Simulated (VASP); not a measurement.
**GaSb (F-43m): a series in uniaxial stress along [001]**

How do the elastic response and the band edges of GaSb follow uniaxial stress along [001]?

Main program and level: VASP 6.6.1; PBEsol; plane waves and PAW (Ga_d, Sb), in the first sound run; inputs show where later runs differ.

## 1. Set-up

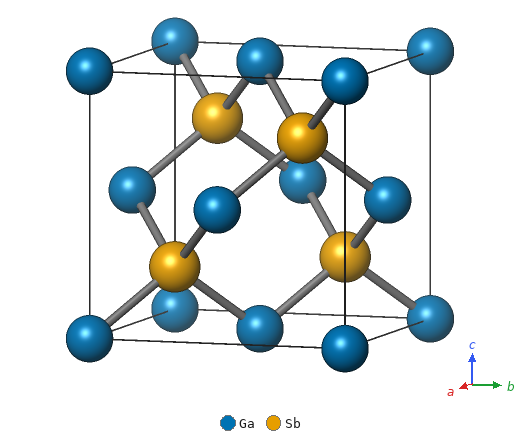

The starting structure, seen slightly off an axis (gallium blue, antimony orange). This picture shows the conventional cell, with its axes. Bonds to atoms that aren't drawn are left out. Some periodic images of atoms are drawn too.

## 2. Relax the crystal, PBEsol

The series starts from the cell that this level prefers, so that zero strain is near zero stress.

Level: PBEsol; plane waves and PAW (Ga_d, Sb).

The input, INCAR:

```
SYSTEM = GaSb
PREC = Accurate
ENCUT = 450
EDIFF = 1E-07
NELM = 120
ISMEAR = 0
SIGMA = 0.02
LREAL = .FALSE.
ALGO = Normal
GGA = PS
NBANDS = 15
LASPH = .TRUE.
LORBIT = 11
LWAVE = .FALSE.
LCHARG = .FALSE.
KPAR = 16
IBRION = 2
NSW = 40
ISIF = 3
EDIFFG = -0.005
POTIM = 0.4
```

The input, POSCAR:

```
GaSb
1.0
    0.0000000000      3.0480000000      3.0480000000
    3.0480000000      0.0000000000      3.0480000000
    3.0480000000      3.0480000000      0.0000000000
Ga Sb
1 1
Direct
    0.0000000000      0.0000000000      0.0000000000
    0.2500000000      0.2500000000      0.2500000000
```

The input, KPOINTS:

```
Automatic mesh
0
Gamma
9 9 9
0 0 0
```

Potentials, in the order of the species: Ga_d and Sb (PBE family, release 64).

On the command line:

```sh
mpirun -np 16 vasp_std
```

Output:

```text
[banner, memory and clock lines left out]
running   16 mpi-ranks, on    1 nodes
[...]
|                                                                             |
|           W    W    AA    RRRRR   N    N  II  N    N   GGGG   !!!           |
|           W    W   A  A   R    R  NN   N  II  NN   N  G    G  !!!           |
|           W    W  A    A  R    R  N N  N  II  N N  N  G       !!!           |
|           W WW W  AAAAAA  RRRRR   N  N N  II  N  N N  G  GGG   !            |
|           WW  WW  A    A  R   R   N   NN  II  N   NN  G    G                |
|           W    W  A    A  R    R  N    N  II  N    N   GGGG   !!!           |
|                                                                             |
|     For optimal performance we recommend to set                             |
|       NCORE = 2 up to number-of-cores-per-socket                            |
|     NCORE specifies how many cores store one orbital (NPAR=cpu/NCORE).      |
|     This setting can greatly improve the performance of VASP for DFT.       |
[...]
DAV:  13    -0.815028012925E+01    0.19899E-07   -0.42436E-08   910   0.145E-03
   1 F= -.81502801E+01 E0= -.81502785E+01  d E =-.815028E+01
[...]
N       E                     dE             d eps       ncg     rms          rms(c)
DAV:   1    -0.816106315580E+01   -0.10783E-01   -0.13185E-01  1316   0.603E+00    0.575E-01
DAV:   2    -0.815304126620E+01    0.80219E-02   -0.14385E-02  1295   0.220E+00    0.264E-01
DAV:   3    -0.815105582159E+01    0.19854E-02   -0.21951E-03  1330   0.753E-01    0.596E-02
DAV:   4    -0.815084330781E+01    0.21251E-03   -0.23662E-04  1220   0.204E-01    0.201E-02
DAV:   5    -0.815082408167E+01    0.19226E-04   -0.14867E-05  1317   0.457E-02    0.562E-03
DAV:   6    -0.815082352600E+01    0.55567E-06   -0.22602E-06  1323   0.248E-02    0.246E-03
DAV:   7    -0.815082362889E+01   -0.10289E-06   -0.24118E-07  1134   0.556E-03    0.107E-03
DAV:   8    -0.815082367698E+01   -0.48089E-07   -0.26028E-08   721   0.125E-03
   2 F= -.81508237E+01 E0= -.81508002E+01  d E =-.543548E-03
 trial-energy change:   -0.000544  1 .order   -0.000568   -0.001140    0.000003
 step:   0.9969(harm=  0.9973)  dis= 0.00000  next Energy=    -8.150824 (dE=-0.544E-03)
 reached required accuracy - stopping structural energy minimisation
```

It took 8 s on 16 MPI ranks of AMD EPYC 9R45, shared host; peak memory 2.8 GiB; 80 s of CPU time.

Lines that name or quote the potential files are left out of all logs, and their timing lines are given in words.

OUTCAR, selected parts (step 2):

```text
  Total       -0.0003826     -0.0003826     -0.0003826      0.0000000      0.0000000      0.0000000
  in kB       -0.0107371     -0.0107371     -0.0107371      0.0000000      0.0000000      0.0000000
  external PRESSURE =      -0.0107371 kB  Pullay stress =       0.0000000 kB

 POSITION                                       TOTAL-FORCE (eV/Angst)
 -----------------------------------------------------------------------------------
     -0.00000      3.05625      3.05625         0.000000      0.000000      0.000000
      1.52813      1.52813      1.52813        -0.000000     -0.000000     -0.000000
 -----------------------------------------------------------------------------------
    total drift:                                0.000000      0.000000      0.000000

  FREE ENERGIE OF THE ION-ELECTRON SYSTEM (eV)
  ---------------------------------------------------
  free  energy   TOTEN  =        -8.1508236770 eV

  energy  without entropy=       -8.1507766536  energy(sigma->0) =       -8.15080017

 reached required accuracy - stopping structural energy minimisation

[... 3 further parts left out ...]
[key lines of the parts left out:]
E-fermi :   4.7709
```

This run gave:

```
energy(sigma→0) of the program : -8.1508 eV
stress, compression positive   : xx, yy, zz 0.00, 0.00, 0.00 GPa
volume                         : 57.095 Å³
ionic steps                    : 2
```

## 3. Strain across the axis, PBEsol

One member in full: the axis is strained by 1.5 %, and the two directions across it are strained alike until their mean stress is under 0.012 GPa or five steps are spent.

Level: PBEsol; plane waves and PAW (Ga_d, Sb); cell typed or built by script.

INCAR, as its differences from that of step 2:

```diff
@@ -15,7 +15,7 @@
 LCHARG = .FALSE.
-KPAR = 16
-IBRION = 2
-NSW = 40
-ISIF = 3
-EDIFFG = -0.005
-POTIM = 0.4
+KPAR = 4
+IBRION = 1
+NSW = 25
+ISIF = 2
+EDIFFG = -0.004
+POTIM = 0.3
```

The input, POSCAR:

```
GaSb
1.0
    0.0000000000      3.0424994530      3.1020963790
    3.0424994530      0.0000000000      3.1020963790
    3.0424994530      3.0424994530      0.0000000000
Ga Sb
1 1
Direct
    0.0000000000      0.0000000000      0.0000000000
    0.2500000000      0.2500000000      0.2500000000
```

KPOINTS is that of step 2.

On the command line:

```sh
mpirun -np 4 vasp_std
```

Output:

```text
[banner, memory and clock lines left out]
running    4 mpi-ranks, on    1 nodes
[...]
[... a notice as in an earlier step ...]

 LDA part: xc-table for (Slater+PW92), standard interpolation
 POSCAR, INCAR and KPOINTS ok, starting setup
[...]
entering main loop
       N       E                     dE             d eps       ncg     rms          rms(c)
DAV:   1     0.758556092490E+02    0.75856E+02   -0.80749E+03  2290   0.135E+03
DAV:   2    -0.250957532135E+01   -0.78365E+02   -0.75629E+02  2586   0.285E+02
DAV:   3    -0.814885735402E+01   -0.56393E+01   -0.56255E+01  2782   0.641E+01
DAV:   4    -0.824563699181E+01   -0.96780E-01   -0.96765E-01  2710   0.947E+00
[...]
DAV:  11    -0.814891593324E+01   -0.94306E-05   -0.12384E-05  2537   0.251E-02    0.381E-03
DAV:  12    -0.814891611507E+01   -0.18183E-06   -0.50698E-07  2999   0.682E-03    0.786E-04
DAV:  13    -0.814891612260E+01   -0.75352E-08   -0.41173E-08  1965   0.141E-03
   1 F= -.81489161E+01 E0= -.81489006E+01  d E =-.814892E+01
 BRION: g(F)=  0.314E-46 g(S)=  0.000E+00
 reached required accuracy - stopping structural energy minimisation
```

Run time: 13 s. Hardware: 4 MPI ranks; peak memory 0.69 GiB; 33 s of CPU time.

From OUTCAR (step 3):

```text
  Total        0.0022129      0.0022129     -0.3105526      0.0000000     -0.0000000      0.0000000
  in kB        0.0617344      0.0617344     -8.6636206      0.0000000     -0.0000000      0.0000000
  external PRESSURE =      -2.8467173 kB  Pullay stress =       0.0000000 kB

 POSITION                                       TOTAL-FORCE (eV/Angst)
 -----------------------------------------------------------------------------------
      0.00000      0.00000      0.00000         0.000000      0.000000      0.000000
      1.52125      1.52125      1.55105        -0.000000     -0.000000     -0.000000
 -----------------------------------------------------------------------------------
    total drift:                               -0.000000     -0.000000     -0.000000

  FREE ENERGIE OF THE ION-ELECTRON SYSTEM (eV)
  ---------------------------------------------------
  free  energy   TOTEN  =        -8.1489161226 eV

  energy  without entropy=       -8.1488851657  energy(sigma->0) =       -8.14890064

[... 1 part as in an earlier step ...]

[... 3 further parts left out ...]
[key lines of the parts left out:]
E-fermi :   4.7370
```

Numbers from this step:

```
energy(sigma→0) of the program : -8.1489 eV
stress, compression positive   : xx, yy, zz 0.01, 0.01, -0.87 GPa
ionic steps                    : 1
```

## 4. Band edges, HSE06

Short lines in KPOINTS_OPT sample the zone centre along and across the axis, for masses, and the other valleys.

Level: HSE06; plane waves and PAW (Ga_d, Sb); cell typed or built by script.

The input, INCAR:

```
SYSTEM = GaSb
PREC = Accurate
ENCUT = 450
EDIFF = 1E-06
NELM = 100
ISMEAR = 0
SIGMA = 0.02
LREAL = .FALSE.
ALGO = Normal
LHFCALC = .TRUE.
AEXX = 0.25
GGA = PE
HFSCREEN = 0.2
LASPH = .TRUE.
NBANDS = 14
PRECFOCK = Fast
LWAVE = .FALSE.
LCHARG = .FALSE.
KPAR = 4
```

POSCAR is that of step 3.

The input, KPOINTS:

```
Automatic mesh
0
Gamma
4 4 4
0 0 0
```

The input, KPOINTS_OPT:

```
Line mode
6
Line-mode
Reciprocal
  0.00000000   0.00000000   0.00000000
  0.02468570   0.02468570   0.00000000

  0.00000000   0.00000000   0.00000000
  0.00000000  -0.02421144  -0.02421144

  0.31000000   0.31000000   0.00000000
  0.50000000   0.50000000   0.00000000

  0.00000000   0.31000000   0.31000000
  0.00000000   0.50000000   0.50000000

  0.45000000   0.45000000   0.45000000
  0.50000000   0.50000000   0.50000000

  0.45000000   0.00000000   0.00000000
  0.50000000   0.00000000   0.00000000

  0.42500000   0.42500000   0.00000000
  0.42500000   0.44921144   0.02421144

  0.50000000   0.50000000   0.50000000
  0.48287993   0.51712007   0.50000000
```

On the command line:

```sh
mpirun -np 4 vasp_std
```

Output:

```text
[banner, memory and clock lines left out]
running    4 mpi-ranks, on    1 nodes
[...]
LDA part: xc-table for (Slater+PW92), standard interpolation
 found WAVECAR, reading the header
 POSCAR, INCAR and KPOINTS ok, starting setup
[...]
reading WAVECAR
 the WAVECAR file was read successfully
 initial charge from wavefunction
 entering main loop
       N       E                     dE             d eps       ncg     rms          rms(c)
DAV:   1    -0.880442934504E+01   -0.88044E+01   -0.24941E+00   506   0.189E+01    0.184E+01
DAV:   2    -0.881169571300E+01   -0.72664E-02   -0.81351E-02   556   0.379E+00    0.124E+01
DAV:   3    -0.880829329885E+01    0.34024E-02   -0.75387E-03   486   0.142E+00    0.751E+00
DAV:   4    -0.880734535200E+01    0.94795E-03   -0.96528E-04   436   0.381E-01    0.449E+00
DAV:   5    -0.880708623699E+01    0.25912E-03   -0.25891E-04   424   0.128E-01    0.268E+00
DAV:   6    -0.880702127903E+01    0.64958E-04   -0.57298E-05   466   0.622E-02    0.159E+00
DAV:   7    -0.880700360307E+01    0.17676E-04   -0.11619E-05   436   0.311E-02    0.946E-01
DAV:   8    -0.880699966198E+01    0.39411E-05   -0.35202E-06   436   0.156E-02    0.561E-01
DAV:   9    -0.880700052234E+01   -0.86036E-06   -0.13808E-06   406   0.818E-03
   1 F= -.88070005E+01 E0= -.88070005E+01  d E =-.126272E-14
 Start KPOINTS_OPT (optional k-point list driver)
k-point batch [1-13\48]
       N       E                     dE             ncg
DAV:   1    -0.172291819272E+03   -0.10555E+04      364
DAV:   2    -0.148196061070E+04   -0.13097E+04      370
DAV:   3    -0.159430779476E+04   -0.11235E+03      448
DAV:   4    -0.160035590260E+04   -0.60481E+01      400
DAV:   5    -0.160044706738E+04   -0.91165E-01      462
DAV:   6    -0.160044974324E+04   -0.26759E-02      448
DAV:   7    -0.160044979925E+04   -0.56009E-04      452
DAV:   8    -0.160044980017E+04   -0.92492E-06      290
[...]
k-point batch [40-48\48]
       N       E                     dE             ncg
DAV:   1     0.186839240934E+04   -0.49153E+04      252
DAV:   2     0.928198432767E+03   -0.94019E+03      282
DAV:   3     0.861873572192E+03   -0.66325E+02      270
DAV:   4     0.860267804795E+03   -0.16058E+01      350
DAV:   5     0.860233787761E+03   -0.34017E-01      388
DAV:   6     0.860232658920E+03   -0.11288E-02      388
DAV:   7     0.860232645272E+03   -0.13648E-04      356
DAV:   8     0.860232645067E+03   -0.20537E-06      270
```

Wall time 5.6 min (4 MPI ranks); peak memory 1 GiB; 15 min of CPU time.

OUTCAR, selected parts (step 4):

```text
  LATTYP: Found a body centered tetragonal cell.
 ALAT       =     4.3027439899
 C/A-ratio  =     1.4419153853

 Subroutine GETGRP returns: Found  8 space group operations
 (whereof  8 operations were pure point group operations)

The static configuration has the point symmetry D_2d.

 Found     13 irreducible k-points:

   k-points           NKPTS =     13   k-points in BZ     NKDIM =     64   number of bands    NBANDS=     14

   dimension x,y,z NGX =    30 NGY =   30 NGZ =   30
   dimension x,y,z NGXF=    60 NGYF=   60 NGZF=   60

   ENCUT  =  450.0 eV  33.07 Ry    5.75 a.u.   7.52  7.52  7.44*2*pi/ulx,y,z

   NELECT =      18.0000    total number of electrons

  exchange ACFDT corr.  =         0.00000000  see jH, gK, PRB 81, 115126

 E-fermi :   4.5798

 k-point     1 :       0.0000    0.0000    0.0000
  band No.  band energies     occupation
    ...
      5     -13.1817      2.00000
      6      -8.0751      2.00000
      7       4.3543      2.00000
      8       4.4771      2.00000
      9       4.4771      2.00000
     10       5.3250      0.00000
     11       7.9302      0.00000
     12       7.9302      0.00000
     13       7.9899      0.00000
     14      11.1498      0.00000

 k-point     2 :       0.2500    0.0000    0.0000
  band No.  band energies     occupation
    ...
      5     -13.1820      2.00000
      6      -7.4005      2.00000
      7       0.2070      2.00000
      8       3.6375      2.00000
      9       3.7633      2.00000
     10       5.9771      0.00000
     11       8.8410      0.00000
     12       8.8709      0.00000
     13      10.5550      0.00000
     14      12.5326      0.00000

 POSITION                                       TOTAL-FORCE (eV/Angst)
 -----------------------------------------------------------------------------------
      0.00000      0.00000      0.00000        -0.000000     -0.000000      0.000000
      1.52125      1.52125      1.55105         0.000000      0.000000      0.000000
 -----------------------------------------------------------------------------------
    total drift:                                0.000007      0.000006     -0.000031

  FREE ENERGIE OF THE ION-ELECTRON SYSTEM (eV)
  ---------------------------------------------------
  free  energy   TOTEN  =        -8.8070005223 eV

  energy  without entropy=       -8.8070005223  energy(sigma->0) =       -8.80700052

[... 1 part as in an earlier step ...]

[... 7 further parts left out ...]
```

This run gave:

```
energy(sigma→0) of the program : -8.8070 eV
```

## 5. All members

Hybrid runs start from orbitals of a short PBEsol run, not shown.

The other members went through these steps as far as the tables show, with the same cutoff and, step by step, the same mesh; 29 runs are not shown. The session took 3.5 core hours (wall time by ranks) on a shared machine.

| strain along the axis (%) | strain across the axis (%) | stress along the axis, tension positive (GPa) | energy above the unstrained row (meV/atom) |
| --- | --- | --- | --- |
| -2.000 | 0.675 | -1.099 | 2.040 |
| -1.500 | 0.515 | -0.819 | 1.146 |
| -1.000 | 0.339 | -0.544 | 0.517 |
| -0.500 | 0.150 | -0.276 | 0.139 |
| 0 | 0.000 | 0.002 | 0.000 |
| 0.500 | -0.150 | 0.269 | 0.093 |
| 1.000 | -0.300 | 0.564 | 0.439 |
| 1.500 | -0.450 | 0.866 | 1.049 |
| 2.000 | -0.600 | 1.171 | 1.933 |

Slopes at zero strain, from cubics through all rows: strain ratio -0.317, stress over strain 55 GPa.

Band edges at HSE06, counted from the valence-band top at Γ, with one row partly withheld:

| strain along the axis (%) | gap (eV) | conduction band at Γ (eV) | Δ or X valley along z (eV) | Δ or X valley along x (eV) | L valley along [111] (eV) | L valley along [-111] (eV) | second valence level below the top (eV) | third valence level below the top (eV) |
| --- | --- | --- | --- | --- | --- | --- | --- | --- |
| -2.000 | 0.883 | 0.883 | 1.210 | 1.445 | 1.025 | 1.025 | 0.161 | 0.161 |
| -1.500 | 0.896 | 0.896 | 1.277 | 1.453 | 1.051 | 1.051 | 0.122 | 0.122 |
| -1.000 | ? | ? | 1.345 | 1.462 | 1.077 | 1.077 | 0.082 | 0.082 |
| -0.500 | 0.930 | 0.930 | 1.414 | 1.471 | 1.104 | 1.104 | 0.040 | 0.040 |
| 0 | 0.940 | 0.940 | 1.481 | 1.481 | 1.126 | 1.126 | 0.000 | 0.000 |
| 0.500 | 0.910 | 0.910 | 1.507 | 1.452 | 1.106 | 1.106 | 0.000 | 0.041 |
| 1.000 | 0.879 | 0.879 | 1.533 | 1.422 | 1.086 | 1.086 | 0.000 | 0.081 |
| 1.500 | 0.848 | 0.848 | 1.559 | 1.392 | 1.063 | 1.063 | 0.000 | 0.123 |
| 2.000 | 0.815 | 0.815 | 1.584 | 1.363 | 1.040 | 1.040 | 0.000 | 0.165 |

Conduction masses, in electron masses:

| strain along the axis (%) | conduction mass at Γ, along the axis | conduction mass at Γ, across it | L [111] mass, longitudinal | L [111] mass, transverse along [1-10] |
| --- | --- | --- | --- | --- |
| -2.000 | 0.043 | 0.047 | 1.580 | 0.090 |
| -1.500 | 0.044 | 0.046 | 1.559 | 0.091 |
| -1.000 | 0.044 | 0.046 | 1.580 | 0.092 |
| -0.500 | 0.044 | 0.045 | 1.595 | 0.093 |
| 0 | 0.044 | 0.044 | 1.602 | 0.093 |
| 0.500 | 0.044 | 0.043 | 1.565 | 0.094 |
| 1.000 | 0.044 | 0.042 | 1.563 | 0.095 |
| 1.500 | 0.044 | 0.041 | 1.569 | 0.096 |
| 2.000 | 0.044 | 0.040 | 1.580 | 0.097 |

## 6. Working out the slope

The quantity to fit is the conduction level at Γ above the mean of the three top valence levels at HSE06: 0.991, 0.977, 0.957, 0.940, 0.923, 0.906, 0.889, 0.870 eV in the rows shown.

Fitting a parabola to the 8 known rows (e: strain in %) gives E = − 0.002582 e² − 0.03011 e + 0.9399 in eV; the residuals are 0.0013 eV r.m.s.

At e = -1 this predicts 0.9675 eV.

## 7. Checking the prediction

The calculation gives 0.9661 eV, so the prediction is 0.0014 eV too high, within twice the residual of the fit.

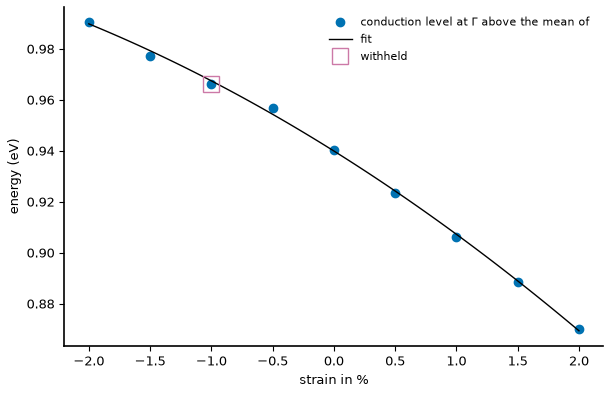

The rows, the fit and the withheld row.

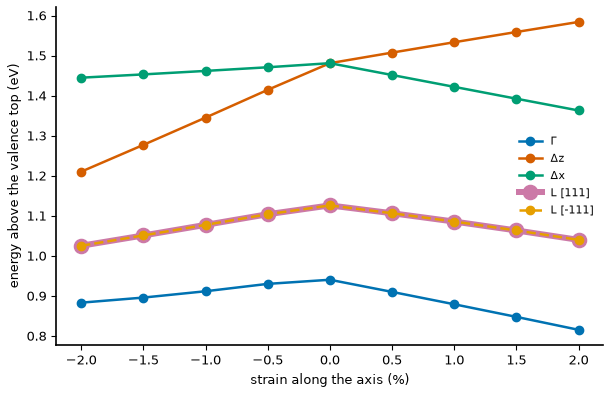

Conduction valleys at HSE06.

## 8. What came out

| Item | Value |
| --- | --- |
| Poisson ratio | 0.317 |
| Young's modulus along the axis | 55 GPa |
| gap of the unstrained cell, HSE06 | 0.94 eV |
| slope at zero strain of the conduction level at Γ above the mean of the three top valence levels, HSE06 | -30 meV per % |
| error of the predicted row | 1.4 meV |
| valence shear potential \|b\|, HSE06 | 2.06 eV |

In words: As a check, the curvature of the energy gives 54 GPa for the same modulus (energy per volume = E/2 × strain²), 3 % from the slope of the stress. At HSE06 the lowest conduction valley is Γ throughout, and the gap runs between 0.82 and 0.94 eV. Without spin-orbit coupling the three valence levels split by 3|b| times the difference of the strains; the rows within 1 % give |b| = 2.06 eV. The gap at PBEsol is under 0.05 eV in some or all rows and is left out; the elastic columns come from such cells and can be uneven. Hole masses are left out throughout, since the top bands are degenerate or cross in many series; of conduction masses, those of the Γ, L and (for Si and Ge under (001) strain) Δ valleys are kept where they change by under an eighth between rows. HSE06 ran on a coarser mesh than the semilocal levels. Spin-orbit coupling is left out at HSE06, so the valence splittings there lack it. Δ or X levels are the lowest on their line, refined by a parabola unless they lie at X; the gap is read from all points sampled and can differ from the lowest valley by some meV, or by tens of meV where strain moves the valence top off Γ. Temperature, zero-point motion and excitons are left out.

[Lines on the potential files, build, host, timing and source positions are cut from VASP's logs without a mark.]

[Logs are printed without paths, hosts, clocks, repeated set-up lines and the standing remarks that a program may print on its own settings, such as how far it seeks lower states.]

[Hosts, paths, dates, database ids (printed as entryN), source tags and the programs' standing remarks are cut or masked in the printed files.]

[In band tables of VASP the shares of atoms and orbitals are scaled to a sum of 1 inside the atoms' spheres.]
